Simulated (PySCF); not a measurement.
# quartet CH2S−: levels of theory compared

Aim: a comparison of 6 runs (U-r2SCAN/STO-6G, UB3LYP/STO-6G, UM06-2X/STO-6G, UPBE0/STO-6G, NEVPT2(5,5)/STO-6G, FCI/STO-6G) of quartet CH2S−. 

The calculation is run with PySCF 2.14.0.

11 further runs of the same task are left out: 2 that didn't finish, 9 set aside as unsound or not needed.

**1. Starting point**

CH2S−: 4 atoms, total charge -1, spin state quartet. As SMILES of the parent species, `[CH2][S-]`. The shape is that of a GFN2-xTB optimisation. That shape belongs to the parent species and isn't relaxed for this state.

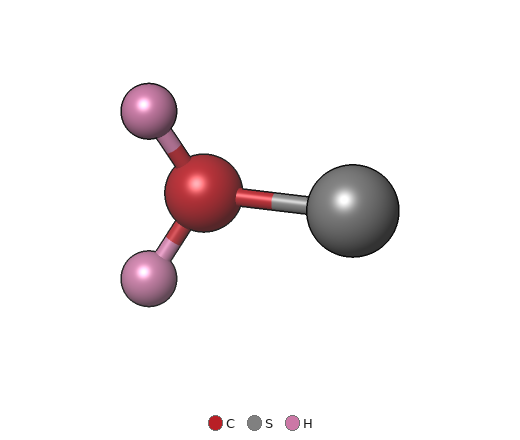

Viewed from a chosen angle; carbon red, sulfur grey, hydrogen pink.

**2. The energy at U-r2SCAN/STO-6G (run 1)**

Input file job.py:

```python
from pyscf import gto, dft

mol = gto.M(
    atom='''
C      0.228317    -0.349637     0.079142
S     -0.663710     2.388576     1.508814
H     -1.202111    -1.805917    -0.173439
H      1.637523    -0.233022    -1.414517
''',
    charge=-1,
    spin=3,
    verbose=4,
    unit='bohr',
    max_memory=1860,
    basis='sto-6g',
)

mf = dft.UKS(mol)
mf.xc = 'r2scan'
mf.grids.level = 5
mf.conv_tol = 1e-10
mf.kernel()
if not mf.converged:
    mf = mf.newton().run(mf.mo_coeff, mf.mo_occ)

e_final = mf.e_tot
print('E(%s) = %.9f' % ('R2SCAN', e_final))
```

On the command line:

```console
$ OMP_NUM_THREADS=1 python job.py
```

Output:

```text
PySCF version 2.14.0

[... 62 lines left out ...]
[... the frontier-level lines of each cycle are left out ...]
[... 11 lines left out ...]
[... 11 lines left out ...]
[... 11 lines left out ...]
[... 1 line left out ...]
cycle= 8 E= -435.401991181118  delta_E= -4.32e-10  |g|= 2.59e-06  |ddm|= 0.000135


cycle= 9 E= -435.401991181128  delta_E= -9.09e-12  |g|= 3.07e-07  |ddm|= 9.95e-06


Extra cycle  E= -435.401991181127  delta_E= 2.27e-13  |g|= 1.99e-07  |ddm|= 2.57e-06
converged SCF energy = -435.401991181127  <S^2> = 3.7508765  2S+1 = 4.0004382
E(R2SCAN) = -435.401991181
```

Run time: 5.1 s. Hardware: 1 thread of Arm Neoverse V1, shared host; peak memory 0.2 GiB.

**3. A single-point energy at UB3LYP/STO-6G (run 2)**

Input file run.py:

```python
from pyscf import gto, dft

mol = gto.M(
    atom='''
C    0.120820  -0.185020   0.041880
S   -0.351220   1.263980   0.798430
H   -0.636130  -0.955650  -0.091780
H    0.866540  -0.123310  -0.748530
''',
    max_memory=1860,
    basis='sto-6g',
    spin=3,
    verbose=3,
    charge=-1,
)

ks = dft.UKS(mol)
ks.xc = 'b3lyp'
ks.conv_tol = 1e-10
ks.grids.level = 5
ks.kernel()
if not ks.converged:
    ks = ks.newton().run(ks.mo_coeff, ks.mo_occ)

energy = ks.e_tot
print('E = %.10f Eh' % energy)
```

On the command line:

```console
$ OMP_NUM_THREADS=1 python run.py
```

Output:

```text
WARN: HOMO 0.210838966538882 >= LUMO -0.205808260195898

WARN: HOMO 0.703172386967028 >= LUMO 0.371561601939555

WARN: HOMO 0.631730445565126 >= LUMO 0.369158941993302

WARN: HOMO 0.627687882700274 >= LUMO 0.358019725749732

WARN: HOMO 0.627330076531362 >= LUMO 0.36106273690992

WARN: HOMO 0.627317089519847 >= LUMO 0.361143102510982

WARN: HOMO 0.627313428656163 >= LUMO 0.361143160313383

WARN: HOMO 0.627314086201656 >= LUMO 0.36114058474149

WARN: HOMO 0.627314644220337 >= LUMO 0.361141400768943

WARN: HOMO 0.627314774219631 >= LUMO 0.36114168402418

converged SCF energy = -435.433681193057  <S^2> = 3.7504968  2S+1 = 4.0002484
E = -435.4336811931 Eh
```

It took 3.9 s on 1 thread of Arm Neoverse V1, shared host; peak memory 0.2 GiB.

**4. The energy at UM06-2X/STO-6G (run 3)**

Input file input.py:

```python
from pyscf import gto, dft

mol = gto.Mole()
mol.atom = [
    ('C', (0.120820, -0.185020, 0.041880)),
    ('S', (-0.351220, 1.263980, 0.798430)),
    ('H', (-0.636130, -0.955650, -0.091780)),
    ('H', (0.866540, -0.123310, -0.748530)),
]
mol.charge = -1
mol.basis = 'sto-6g'
mol.spin = 3
mol.verbose = 3
mol.max_memory = 1860
mol.build()

myscf = dft.UKS(mol)
myscf.xc = 'm06-2x'
myscf.grids.level = 5
myscf.conv_tol = 1e-10
myscf.kernel()
if not myscf.converged:
    myscf = myscf.newton().run(myscf.mo_coeff, myscf.mo_occ)

etot = myscf.e_tot
print('Final energy', etot)
```

On the command line:

```console
$ OMP_NUM_THREADS=1 python input.py
```

Output:

```text
WARN: HOMO 0.250899330365929 >= LUMO -0.213658738761647

WARN: HOMO 0.633877294300549 >= LUMO 0.434860657840355

WARN: HOMO 0.57192619836626 >= LUMO 0.426050035615483

WARN: HOMO 0.569944105285646 >= LUMO 0.420933060045959

WARN: HOMO 0.56959609644864 >= LUMO 0.426083591917554

WARN: HOMO 0.569777058511729 >= LUMO 0.426595419325308

WARN: HOMO 0.569763066495429 >= LUMO 0.426803596494495

WARN: HOMO 0.569791712607446 >= LUMO 0.42683136502379

WARN: HOMO 0.569791264835018 >= LUMO 0.426840343050275

WARN: HOMO 0.569791797869171 >= LUMO 0.426840492565001

WARN: HOMO 0.569791781213263 >= LUMO 0.426839966143666

WARN: HOMO 0.569791807779738 >= LUMO 0.426839933567189

converged SCF energy = -435.365754578074  <S^2> = 3.7510481  2S+1 = 4.000524
Final energy -435.36575457807356
```

It took 5.7 s on 1 thread of Arm Neoverse V1, shared host; peak memory 0.2 GiB.

Runs 4 to 5 aren't shown in full; the table further down has their settings and results.

**5. A single-point energy at FCI/STO-6G (run 6)**

Input file run.py:

```python
from pyscf import gto, mcscf

molecule = gto.M(
    atom='''
C      0.228317    -0.349637     0.079142
S     -0.663710     2.388576     1.508814
H     -1.202111    -1.805917    -0.173439
H      1.637523    -0.233022    -1.414517
''',
    basis='sto-6g',
    spin=3,
    charge=-1,
    unit='bohr',
    max_memory=1860,
    verbose=3,
)

myscf = molecule.ROHF()
myscf.conv_tol = 1e-10
myscf.kernel()
if not myscf.converged:
    myscf = myscf.newton().run(myscf.mo_coeff, myscf.mo_occ)

cas = mcscf.CASCI(myscf, myscf.mo_coeff.shape[-1] - 6, (molecule.nelec[0] - 6, molecule.nelec[1] - 6))  # full CI above the frozen core
cas.fix_spin_(ss=3.75)
cas.kernel()
energy = cas.e_tot
print(f'total energy: {energy:.8f} hartree')
```

On the command line:

```console
$ OMP_NUM_THREADS=1 python run.py
```

Output:

```text
converged SCF energy = -434.541236553108
CASCI E = -434.593255676736  E(CI) = -30.1443068886196  S^2 = 3.7500000
total energy: -434.59325568 hartree
```

Run time: 1.1 s. Hardware: 1 thread of Arm Neoverse V1, shared host; peak memory 0.12 GiB.

**6. The series**

```csv
run,level,integration grid,active selection,energy (Eh),HOMO energy (eV),⟨S²⟩,wall time
1,U-r2SCAN/STO-6G,5,–,-435.401991,17.99,3.751,5.1 s
2,UB3LYP/STO-6G,5,–,-435.433681,17.07,3.750,3.9 s
3,UM06-2X/STO-6G,5,–,-435.365755,15.50,3.751,5.7 s
4,UPBE0/STO-6G,5,–,-435.249722,16.85,3.751,3.6 s
5,"NEVPT2(5,5)/STO-6G",–,mp2 natural orbitals,-434.577881,–,–,1 s
6,FCI/STO-6G,–,–,-434.593256,–,–,1.1 s
```

**7. Results**

```
                                          quantity          value
                               run 6: total energy  -434.59326 Eh
run 6: correlation energy (6 core orbitals frozen)      -52.0 mEh
```

What this shows: Totals of different functionals can't be ranked against each other. In runs 1, 2, 3, 4, 5, 6 the HOMO lies above zero, so the outermost electron may be held by the basis alone. In runs 1, 2, 3, 4, 5, 6 the basis is minimal, so the values are rough. All runs together took 20 s, the longest 5.7 s.
